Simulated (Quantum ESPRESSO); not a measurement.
# BN: electron bands

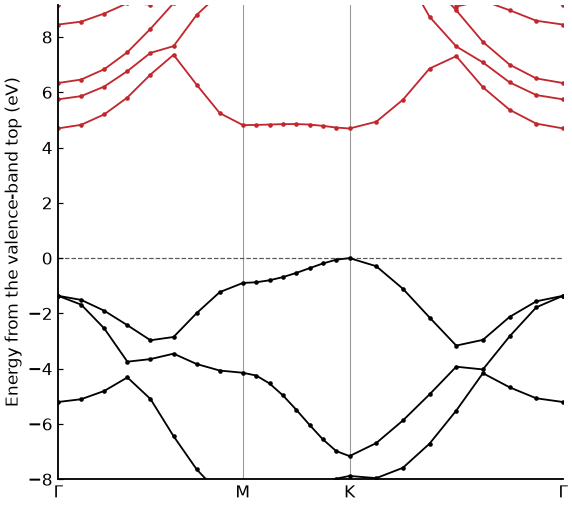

A single layer of BN with a hexagonal cell, flat, with a = 2.511 Å in the plane. The bands below were taken from a PBE calculation by Quantum ESPRESSO (a plane-wave cutoff of 980 eV). Dots are the computed points. Zero is the top of the valence band.

Both band edges lie at K on this path. The gap is 4.69 eV and direct on this path, to within 0.01 eV. Gaps from PBE tend to fall short of measured ones, often by a third or more.

| point | highest filled (eV) | lowest empty (eV) | difference (eV) |
| --- | --- | --- | --- |
| Γ | −1.36 | 4.69 | 6.06 |
| M | −0.90 | 4.81 | 5.71 |
| K | 0.00 | 4.69 | 4.69 |

Wall times in the study that this comes from, which may hold more runs than are used here (Quantum ESPRESSO's pw.x, PBE, BN, 2 atoms, cutoff 72 Ry), all on 4 MPI ranks of Arm Neoverse V1, shared host:

| run | k-mesh | wall time |
| --- | --- | --- |
| SCF | 15×15×1 | 5.5 s |
| bands at fixed density | – | 3 s |

Each time is that of one step. Some steps read the files of earlier runs, which need not all be listed here.

[This study's Quantum ESPRESSO runs used version 7.5.]
